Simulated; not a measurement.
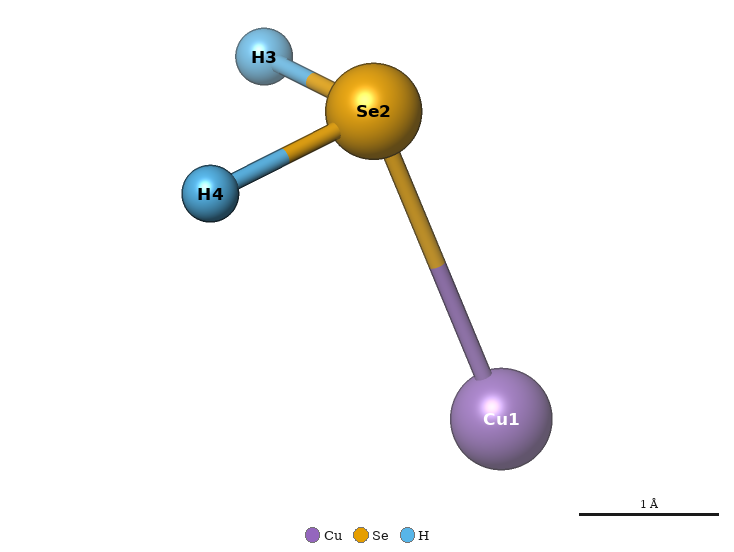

The picture comes from a calculation with the program.

Orthographic view. Atoms fade into the background with distance from the viewer. The species has charge +1 and is a spin singlet. Geometry: a pair of rigid molecules at a changed separation.

Write a Z-matrix (Å, degrees) in the order of the atom numbers, with these reference atoms: 2 to 1; 3 to 2, 1; 4 to 2, 3, 1.

```
Cu 
Se   1   2.611
H    2   1.475   1    96.3
H    2   1.475   3    91.9   1   -96.6
```

Time and hardware: the PBE-D4/def2-TZVPPD run behind this (4 atoms in its input) needed 1.4 s on 2 threads of Intel Xeon Platinum 8488C. The host was shared with other jobs. The program was a development build.
